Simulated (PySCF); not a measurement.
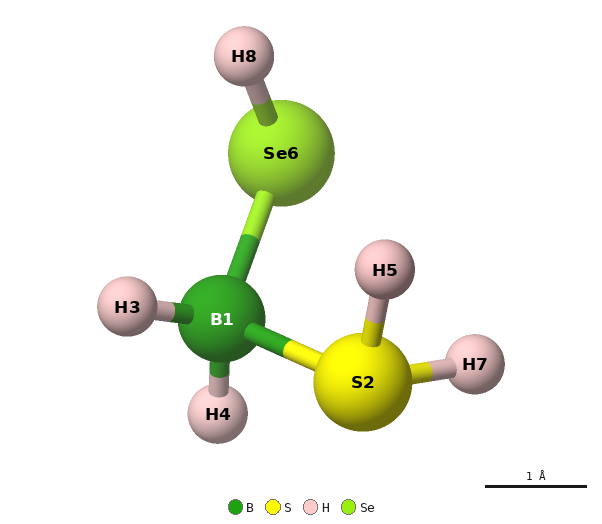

The computed structure is the end point of a PBE0-D4/def2-TZVP optimisation. No frequency run is at hand to confirm it as a minimum.

Which atoms are bonded, and how long are the bonds?

```json
{"bond": "B1–S2", "length (Å)": "2.025"}
{"bond": "B1–H3", "length (Å)": "1.200"}
{"bond": "B1–H4", "length (Å)": "1.202"}
{"bond": "B1–Se6", "length (Å)": "2.007"}
{"bond": "S2–H5", "length (Å)": "1.345"}
{"bond": "S2–H7", "length (Å)": "1.346"}
{"bond": "Se6–H8", "length (Å)": "1.469"}
```

Cost: the PBE0-D4/def2-TZVP run behind this (8 atoms in its input) needed 3.3 min on 4 threads of Arm Neoverse V2. The host was shared with other jobs, which can slow a run.
